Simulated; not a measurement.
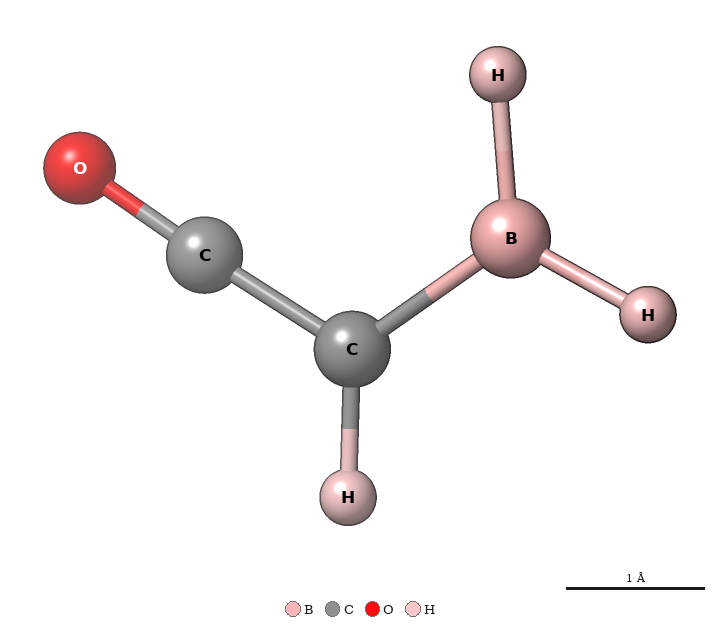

Depth is shown by fading: the farther an atom, the more it takes the colour of the background. The computed structure is the end point of a PBE0-D4/def2-TZVP optimisation. No frequency run is at hand to confirm it as a minimum. Masses are those of the most abundant isotopes; constants are for the rigid equilibrium geometry.

Question: What kind of rotor is it, and what are its rotational constants in cm⁻¹?

Answer: An asymmetric top (Cs): A = 1.25, B = 0.173, C = 0.152 cm⁻¹. Ray's parameter κ is −0.96, close to the prolate limit.

Time and hardware: the PBE0-D4/def2-TZVP run behind this (7 atoms in its input) took 16 s (wall time) on 2 threads of Arm Neoverse V2. The host was shared, so the time is rough. The program was a development build.
